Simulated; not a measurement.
## Run report: Na₂Hf₂O₅, geometry relaxation (part 1 of 3)

The run: geometry relaxation of Na₂Hf₂O₅ (P-3m1, 9 atoms in the cell). Method and program: DFT, r2SCAN+rVV10, plane waves, PAW, no spin polarisation.

The structure was built on a prototype by a generator; it need not be a known phase. The geometry comes from this level: PBEsol. Figures and captions count atoms from 1; the log counts them from 0 in places.

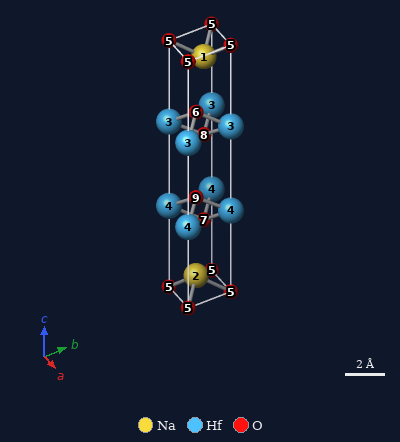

*The structure as given in the input (ball-and-stick view of the cell of the calculation, seen at an oblique angle; atoms are numbered from 1 in the order of the input). An atom can appear more than once, as a periodic image.*

Near neighbours in the periodic cell (some may lie outside the picture): Na has 3 O at 2.18 Å; Hf has 6 O at 2.10 to 2.13 Å; O has 6 Na at 2.18 Å; O has 3 Hf at 2.10 to 2.13 Å.

Input:
```yaml
crystal:
  lattice:
    - [3.2651312036, 0.0, 0.0]
    - [-1.6325656018, 2.827686569, 0.0]
    - [0.0, 0.0, 13.5762625191]
  atoms:
    - { symbol: Na, position: [0.3333333333, 0.6666666667, 0.9190689624] }
    - { symbol: Na, position: [0.6666666667, 0.3333333333, 0.0809310376] }
    - { symbol: Hf, position: [0.0, 0.0, 0.6707767739] }
    - { symbol: Hf, position: [0.0, 0.0, 0.3292232261] }
    - { symbol: O, position: [0.0, 0.0, 0.0] }
    - { symbol: O, position: [0.6666666667, 0.3333333333, 0.743742733] }
    - { symbol: O, position: [0.3333333333, 0.6666666667, 0.256257267] }
    - { symbol: O, position: [0.3333333333, 0.6666666667, 0.602469051] }
    - { symbol: O, position: [0.6666666667, 0.3333333333, 0.397530949] }
kpoints:
  mp_grid: { grid: [12, 12, 2] }
hamiltonian:
  xc: r2scan
  dispersion: rvv10
scf:
  occupations: { method: fermi_dirac, width: 0.03 }
relax:
  f_tol: 0.01
  cell: {}
  max_steps: 120
output:
  write_density: true
  write_potential: true
  elf: true
  volumetric_format: npy
```

Run as:
```bash
dft run input.yaml --threads 4 --pin off --max-ram 4608MiB --backend cpu --events-out ev --progress --plain --runs-dir out
```

The program's output:
```
Engine: dft, x86_64-unknown-linux-gnu
Pseudopotentials: kind: paw
Pseudopotential: Na, paw, valence charge 9, recommended cutoff 500 eV (meta_gga), Na.paw
Pseudopotential: Hf, paw, valence charge 26, recommended cutoff 500 eV (meta_gga), Hf.paw
Pseudopotential: O, paw, valence charge 6, recommended cutoff 500 eV (meta_gga), O.paw
Functional definition: r2SCAN+rVV10
  parameter k0 = 0.174
  parameter k1 = 0.065
  parameter a1 = 4.9479
  exchange = r2scan_x(k0 = k0, k1 = k1, a1 = a1)
  correlation = r2scan_c + rvv10(11.95, 0.0093)
Crystal: 9 atoms, lattice volume = 125.346 Å³
Basis set: ecut = 500 eV, 3163 PW (Γ), exchange–correlation on 108×108×480 points (64 copies of the dense FFT grid, shifted against one another)
Bands: 60, of which v1, the nominal top of the filled ones, is band 50 counted from 1 (49 counted from 0)
Symmetry: 12 space group operations
Space group: P-3m1 (ITA 164), of the structure as read, at distance tolerance 5.0e-5 Å
k-points: 38 of 288
Non-local potential: Na, projectors of the file, l = 0: 3, l = 1: 2, l = 2: 1
Non-local potential: Hf, projectors of the file, l = 0: 3, l = 1: 2, l = 2: 2, l = 3: 3
Non-local potential: O, projectors of the file, l = 0: 2, l = 1: 2, l = 2: 1
PAW form: soft (Blöchl's): semilocal exchange-correlation on the pseudo side does not see the compensation charge
rVV10 density: all electrons in the spheres
PAW frozen core: Na, regenerated for the run's functional (the file was generated under x = pbe(κ = 0.804, μ = 0.2195149727645171), c = pbe(β = 0.06672455060314922))
PAW frozen core: Hf, regenerated for the run's functional (the file was generated under x = pbe(κ = 0.804, μ = 0.2195149727645171), c = pbe(β = 0.06672455060314922))
PAW frozen core: O, regenerated for the run's functional (the file was generated under x = pbe(κ = 0.804, μ = 0.2195149727645171), c = pbe(β = 0.06672455060314922))
PAW one-centre angular grid: Na, 302 points (default); XC on 339 of its mesh's 2595 points in the sphere
PAW one-centre angular grid: Hf, 974 points (default); XC on 160 Gauss nodes
PAW one-centre angular grid: O, 302 points (default); XC on 160 Gauss nodes
Initial density: superposition of atomic densities (neutral atoms: chi_scale 0, normalization atom), corrected by the library's trained network
Initial wavefunctions: pseudopotential atomic-orbital guess
Functional: x = r2scan, c = r2scan + rvv10(b = 11.95, C = 0.0093); τ floored in thin density (d = 2e-4 eV/Å³)
SCF iter   1: F=—  HF=-37289.789571 eV  |F-HF|=—  |Δ(HF+E_count)|=         —  Δρ=1.89e-2  dr2=1.54e0  dr2_τ=4.63e-1  ethr=1.77e-3  ⟨swp⟩=5.9  Hψ=7358  notcnv=0  defer=10
preconditioner: auto → Resta (q_TF=auto, 2.627 Å⁻¹)  ε∞=3.8  [insulator: Δε(μ)=1.159 eV  Ē_g=19.147 eV  σ=0.030 eV  W_gap=1.00  n_scr=52 (ndim 8)  ℏωp=31.8 eV  f_vac=0.210  D(μ)=0.00/eV (n_scr^D=0)  ε∞_Penn≈3.8]
SCF iter   2: F=—  HF=-37289.995953 eV  |F-HF|=—  |Δ(HF+E_count)|=   2.06e-1  Δρ=7.04e-2  dr2=2.52e1  dr2_τ=6.34e-1  ethr=1.54e-3  ⟨swp⟩=2.0  Hψ=4002  notcnv=0  defer=140  recentre
preconditioner: auto → LDOS  [metal: Δε(μ)=0.048 eV  Ē_g=18.799 eV  σ=0.030 eV  W_gap=0.37  n_scr=52 (ndim 8)  ℏωp=31.8 eV  f_vac=0.212  D(μ)=7.88/eV (n_scr^D=80)  β→1.0]
SCF iter   3: F=—  HF=-37289.902927 eV  |F-HF|=—  |Δ(HF+E_count)|=   9.30e-2  Δρ=1.75e-2  dr2=1.45e0  dr2_τ=9.05e-3  ethr=1.54e-3  ⟨swp⟩=2.0  Hψ=3838  notcnv=0  defer=88
SCF iter   4: F=—  HF=-37289.807843 eV  |F-HF|=—  |Δ(HF+E_count)|=   9.51e-2  Δρ=1.43e-2  dr2=1.11e0  dr2_τ=1.60e-2  ethr=1.45e-3  ⟨swp⟩=1.0  Hψ=2622  notcnv=0  defer=88
SCF iter   5: F=—  HF=-37289.699318 eV  |F-HF|=—  |Δ(HF+E_count)|=   1.09e-1  Δρ=1.04e-2  dr2=7.01e-1  dr2_τ=1.06e-2  ethr=1.11e-3  ⟨swp⟩=1.6  Hψ=2225  notcnv=0  defer=88
SCF iter   6: F=—  HF=-37289.712206 eV  |F-HF|=—  |Δ(HF+E_count)|=   1.29e-2  Δρ=2.50e-2  dr2=3.87e0  dr2_τ=5.61e-2  ethr=7.01e-4  ⟨swp⟩=1.3  Hψ=2655  notcnv=0  defer=118  recentre
SCF iter   7: F=—  HF=-37289.665558 eV  |F-HF|=—  |Δ(HF+E_count)|=   4.66e-2  Δρ=6.01e-3  dr2=2.06e-1  dr2_τ=3.26e-3  ethr=7.01e-4  ⟨swp⟩=1.3  Hψ=2194  notcnv=0  defer=118
SCF iter   8: F=—  HF=-37289.663848 eV  |F-HF|=—  |Δ(HF+E_count)|=   1.71e-3  Δρ=5.69e-3  dr2=1.92e-1  dr2_τ=3.05e-3  ethr=2.06e-4  ⟨swp⟩=1.0  Hψ=2625  notcnv=0  defer=116
SCF iter   9: F=—  HF=-37289.661665 eV  |F-HF|=—  |Δ(HF+E_count)|=   2.18e-3  Δρ=3.05e-3  dr2=5.60e-2  dr2_τ=1.74e-4  ethr=1.92e-4  ⟨swp⟩=1.0  Hψ=2164  notcnv=0  defer=116
SCF iter  10: F=—  HF=-37289.660834 eV  |F-HF|=—  |Δ(HF+E_count)|=   8.31e-4  Δρ=4.03e-4  dr2=1.03e-3  dr2_τ=6.36e-6  ethr=5.60e-5  ⟨swp⟩=1.0  Hψ=2164  notcnv=0  defer=116
SCF iter  11: F=—  HF=-37289.660826 eV  |F-HF|=—  |Δ(HF+E_count)|=   8.05e-6  Δρ=8.41e-5  dr2=3.27e-5  dr2_τ=1.46e-6  ethr=1.03e-6  ⟨swp⟩=1.0  Hψ=2164  notcnv=0  defer=116
SCF iter  12: F=—  HF=-37289.660768 eV  |F-HF|=—  |Δ(HF+E_count)|=   5.79e-5  Δρ=1.28e-5  dr2=3.92e-7  dr2_τ=5.89e-8  ethr=3.27e-8  ⟨swp⟩=1.0  Hψ=2164  notcnv=0  defer=116
SCF iter  13: F=-37289.660768 eV  HF=-37289.660768 eV  |F-HF|=5.00e-8  |Δ(HF+E_count)|=   1.34e-8  Δρ=3.10e-6  dr2=6.15e-8  dr2_τ=1.22e-9  ethr=1.00e-10  ⟨swp⟩=8.0  Hψ=13804  notcnv=0
SCF 1 converged in 13 iterations: F = -37289.660768 eV  dr2 = 6.15e-8
  greatest PAW one-centre occupation: 1.000 electrons in one spin orbital (limit 2), on the Na atom at site 1 (counted from 0), in its partial waves of l = 0
relax step   1: F+E_penalty+E_count = -37289.66076769 eV  Δ(F+E_penalty+E_count) = +0.000e0 eV  max|allowed force component| = 6.674e-2 eV/Å  Δτ_max = 0.0000 Å  P = -0.354 GPa  Ω = 125.346 Å³  (13 SCF iters, dr2 threshold 1.00e-7 eV, accepted)
Crystal: 9 atoms, lattice volume = 120.955 Å³
Basis set: ecut = 500 eV, 3053 PW (Γ), exchange–correlation on 108×108×480 points (64 copies of the dense FFT grid, shifted against one another)
rVV10 density: all electrons in the spheres
Initial density: handed on by an earlier stage of this run
Initial wavefunctions: those handed on with the density
iter 1 solved again at ethr=6.75e-4 eV; its pass at ethr=3.10e-3 eV (dr2=6.75e-1 eV) is discarded
SCF iter   1: F=—  HF=-37289.695430 eV  |F-HF|=—  |Δ(HF+E_count)|=         —  Δρ=2.22e-2  dr2=6.79e-1  dr2_τ=3.99e0  ethr=6.75e-4  ⟨swp⟩=1.3  Hψ=10175  notcnv=0
preconditioner: auto → LDOS  [metal: Δε(μ)=0.062 eV  Ē_g=18.887 eV  σ=0.030 eV  W_gap=0.47  n_scr=40 (ndim 8)  ℏωp=32.4 eV  f_vac=0.168  D(μ)=1.52/eV (n_scr^D=6)  β→1.0]
SCF iter   2: F=—  HF=-37289.836243 eV  |F-HF|=—  |Δ(HF+E_count)|=   1.41e-1  Δρ=2.06e-2  dr2=8.63e-1  dr2_τ=6.68e-2  ethr=6.75e-4  ⟨swp⟩=4.0  Hψ=5246  notcnv=0
SCF iter   3: F=—  HF=-37289.691374 eV  |F-HF|=—  |Δ(HF+E_count)|=   1.45e-1  Δρ=4.77e-3  dr2=1.44e-1  dr2_τ=3.00e-3  ethr=6.75e-4  ⟨swp⟩=3.1  Hψ=4777  notcnv=0  defer=121
SCF iter   4: F=—  HF=-37289.690160 eV  |F-HF|=—  |Δ(HF+E_count)|=   1.21e-3  Δρ=3.69e-3  dr2=3.95e-2  dr2_τ=1.26e-3  ethr=1.44e-4  ⟨swp⟩=2.8  Hψ=2499  notcnv=0  defer=121
SCF iter   5: F=—  HF=-37289.688301 eV  |F-HF|=—  |Δ(HF+E_count)|=   1.86e-3  Δρ=9.02e-4  dr2=2.52e-3  dr2_τ=1.48e-4  ethr=3.95e-5  ⟨swp⟩=2.2  Hψ=2807  notcnv=0  defer=121
SCF iter   6: F=—  HF=-37289.688097 eV  |F-HF|=—  |Δ(HF+E_count)|=   2.04e-4  Δρ=2.47e-4  dr2=7.36e-5  dr2_τ=6.01e-6  ethr=2.52e-6  ⟨swp⟩=2.0  Hψ=3170  notcnv=0  defer=121
SCF iter   7: F=—  HF=-37289.688025 eV  |F-HF|=—  |Δ(HF+E_count)|=   7.22e-5  Δρ=1.27e-4  dr2=2.73e-5  dr2_τ=8.50e-7  ethr=7.36e-8  ⟨swp⟩=2.2  Hψ=3984  notcnv=0  defer=121
SCF iter   8: F=—  HF=-37289.688031 eV  |F-HF|=—  |Δ(HF+E_count)|=   5.80e-6  Δρ=3.90e-5  dr2=4.01e-6  dr2_τ=4.08e-7  ethr=2.73e-8  ⟨swp⟩=2.0  Hψ=3256  notcnv=0  defer=121
SCF iter   9: F=-37289.688030 eV  HF=-37289.688030 eV  |F-HF|=1.31e-7  |Δ(HF+E_count)|=   1.27e-6  Δρ=2.22e-5  dr2=4.00e-7  dr2_τ=3.59e-8  ethr=9.00e-10  ⟨swp⟩=10.3  Hψ=20641  notcnv=0
SCF 2 converged in 9 iterations: F = -37289.688030 eV  dr2 = 4.00e-7
relax step   2: F+E_penalty+E_count = -37289.68802952 eV  Δ(F+E_penalty+E_count) = -2.726e-2 eV  max|allowed force component| = 1.718e-1 eV/Å  Δτ_max = 0.1374 Å  P = -0.166 GPa  Ω = 120.955 Å³  energy of the carried Pulay correction = +1.525e-3 eV  (9 SCF iters, dr2 threshold 9.00e-7 eV, accepted)
Crystal: 9 atoms, lattice volume = 117.697 Å³
Basis set: ecut = 500 eV, 2931 PW (Γ), exchange–correlation on 108×108×480 points (64 copies of the dense FFT grid, shifted against one another)
rVV10 density: all electrons in the spheres
iter 1 solved again at ethr=8.55e-4 eV; its pass at ethr=3.10e-3 eV (dr2=8.55e-1 eV) is discarded
SCF iter   1: F=—  HF=-37289.510780 eV  |F-HF|=—  |Δ(HF+E_count)|=         —  Δρ=2.90e-2  dr2=8.86e-1  dr2_τ=6.84e0  ethr=8.55e-4  ⟨swp⟩=1.3  Hψ=10548  notcnv=0
preconditioner: auto → LDOS  [metal: Δε(μ)=0.042 eV  Ē_g=18.845 eV  σ=0.030 eV  W_gap=0.33  n_scr=40 (ndim 8)  ℏωp=32.8 eV  f_vac=0.152  D(μ)=3.37/eV (n_scr^D=26)  β→1.0]
SCF iter   2: F=—  HF=-37289.960240 eV  |F-HF|=—  |Δ(HF+E_count)|=   4.49e-1  Δρ=2.51e-2  dr2=9.77e-1  dr2_τ=8.43e-2  ethr=8.55e-4  ⟨swp⟩=4.5  Hψ=5302  notcnv=0
SCF iter   3: F=—  HF=-37289.697190 eV  |F-HF|=—  |Δ(HF+E_count)|=   2.63e-1  Δρ=4.43e-3  dr2=3.65e-2  dr2_τ=1.74e-3  ethr=8.55e-4  ⟨swp⟩=3.1  Hψ=4838  notcnv=0  defer=121
SCF iter   4: F=—  HF=-37289.697781 eV  |F-HF|=—  |Δ(HF+E_count)|=   5.91e-4  Δρ=2.55e-3  dr2=7.13e-3  dr2_τ=9.85e-4  ethr=3.65e-5  ⟨swp⟩=2.0  Hψ=4336  notcnv=0  defer=137
SCF iter   5: F=—  HF=-37289.696781 eV  |F-HF|=—  |Δ(HF+E_count)|=   1.00e-3  Δρ=5.46e-4  dr2=3.28e-4  dr2_τ=1.26e-4  ethr=7.13e-6  ⟨swp⟩=2.0  Hψ=3654  notcnv=0  defer=137
SCF iter   6: F=—  HF=-37289.696743 eV  |F-HF|=—  |Δ(HF+E_count)|=   3.76e-5  Δρ=2.81e-4  dr2=7.40e-5  dr2_τ=9.76e-6  ethr=3.28e-7  ⟨swp⟩=2.0  Hψ=3343  notcnv=0  defer=137
SCF iter   7: F=—  HF=-37289.696743 eV  |F-HF|=—  |Δ(HF+E_count)|=   4.20e-7  Δρ=1.01e-4  dr2=1.64e-5  dr2_τ=6.75e-7  ethr=7.40e-8  ⟨swp⟩=2.0  Hψ=3199  notcnv=0  defer=137
SCF iter   8: F=-37289.696743 eV  HF=-37289.696744 eV  |F-HF|=2.51e-7  |Δ(HF+E_count)|=   1.55e-7  Δρ=2.17e-5  dr2=4.98e-7  dr2_τ=6.64e-8  ethr=9.00e-10  ⟨swp⟩=9.2  Hψ=20120  notcnv=0
SCF 3 converged in 8 iterations: F = -37289.696743 eV  dr2 = 4.98e-7
relax step   3: F+E_penalty+E_count = -37289.69674329 eV  Δ(F+E_penalty+E_count) = -8.714e-3 eV  max|allowed force component| = 1.350e-1 eV/Å  Δτ_max = 0.1703 Å  P = +0.149 GPa  Ω = 117.697 Å³  energy of the carried Pulay correction = +2.692e-3 eV  (8 SCF iters, dr2 threshold 9.00e-7 eV, accepted)
Crystal: 9 atoms, lattice volume = 119.258 Å³
Basis set: ecut = 500 eV, 2957 PW (Γ), exchange–correlation on 108×108×480 points (64 copies of the dense FFT grid, shifted against one another)
rVV10 density: all electrons in the spheres
iter 1 solved again at ethr=1.47e-4 eV; its pass at ethr=3.10e-3 eV (dr2=1.47e-1 eV) is discarded
SCF iter   1: F=—  HF=-37289.493101 eV  |F-HF|=—  |Δ(HF+E_count)|=         —  Δρ=1.09e-2  dr2=1.48e-1  dr2_τ=8.02e-1  ethr=1.47e-4  ⟨swp⟩=1.9  Hψ=10193  notcnv=0
preconditioner: auto → LDOS  [metal: Δε(μ)=0.012 eV  Ē_g=18.822 eV  σ=0.030 eV  W_gap=0.10  n_scr=40 (ndim 8)  ℏωp=32.6 eV  f_vac=0.172  D(μ)=4.54/eV (n_scr^D=40)  β→1.0]
SCF iter   2: F=—  HF=-37289.733967 eV  |F-HF|=—  |Δ(HF+E_count)|=   2.41e-1  Δρ=8.68e-3  dr2=1.00e-1  dr2_τ=9.94e-3  ethr=1.47e-4  ⟨swp⟩=4.1  Hψ=5091  notcnv=0
SCF iter   3: F=—  HF=-37289.704312 eV  |F-HF|=—  |Δ(HF+E_count)|=   2.97e-2  Δρ=1.10e-3  dr2=2.85e-3  dr2_τ=1.61e-4  ethr=1.00e-4  ⟨swp⟩=3.5  Hψ=4804  notcnv=0
SCF iter   4: F=—  HF=-37289.704455 eV  |F-HF|=—  |Δ(HF+E_count)|=   1.43e-4  Δρ=6.24e-4  dr2=3.37e-4  dr2_τ=6.65e-5  ethr=2.85e-6  ⟨swp⟩=2.0  Hψ=4229  notcnv=0  defer=2
SCF iter   5: F=—  HF=-37289.704313 eV  |F-HF|=—  |Δ(HF+E_count)|=   1.42e-4  Δρ=1.74e-4  dr2=3.53e-5  dr2_τ=6.16e-6  ethr=3.37e-7  ⟨swp⟩=2.0  Hψ=3493  notcnv=0  defer=2
SCF iter   6: F=—  HF=-37289.704306 eV  |F-HF|=—  |Δ(HF+E_count)|=   7.02e-6  Δρ=7.43e-5  dr2=8.42e-6  dr2_τ=2.14e-7  ethr=3.53e-8  ⟨swp⟩=2.0  Hψ=2873  notcnv=0  defer=2
SCF iter   7: F=—  HF=-37289.704305 eV  |F-HF|=—  |Δ(HF+E_count)|=   1.57e-6  Δρ=2.70e-5  dr2=9.68e-7  dr2_τ=1.96e-7  ethr=8.42e-9  ⟨swp⟩=2.0  Hψ=3470  notcnv=0  defer=2
SCF iter   8: F=-37289.704304 eV  HF=-37289.704304 eV  |F-HF|=2.32e-7  |Δ(HF+E_count)|=   4.06e-7  Δρ=1.45e-5  dr2=2.57e-7  dr2_τ=1.87e-8  ethr=9.00e-10  ⟨swp⟩=10.2  Hψ=21531  notcnv=0
SCF 4 converged in 8 iterations: F = -37289.704304 eV  dr2 = 2.57e-7
relax step   4: F+E_penalty+E_count = -37289.70430396 eV  Δ(F+E_penalty+E_count) = -7.561e-3 eV  max|allowed force component| = 1.391e-1 eV/Å  Δτ_max = 0.0539 Å  P = -0.268 GPa  Ω = 119.258 Å³  energy of the carried Pulay correction = +2.129e-3 eV  (8 SCF iters, dr2 threshold 9.00e-7 eV, accepted)
Crystal: 9 atoms, lattice volume = 119.228 Å³
rVV10 density: all electrons in the spheres
iter 1 solved again at ethr=2.88e-5 eV; its pass at ethr=3.10e-3 eV (dr2=2.88e-2 eV) is discarded
```

Time and hardware: the r2SCAN+rVV10 relaxation behind this (9 atoms in its input) took 84 s of wall time on 4 threads of AMD EPYC 7R43 (Zen 3), with a peak memory of 1.1 GiB. The host was shared with other jobs. The program was a development build.
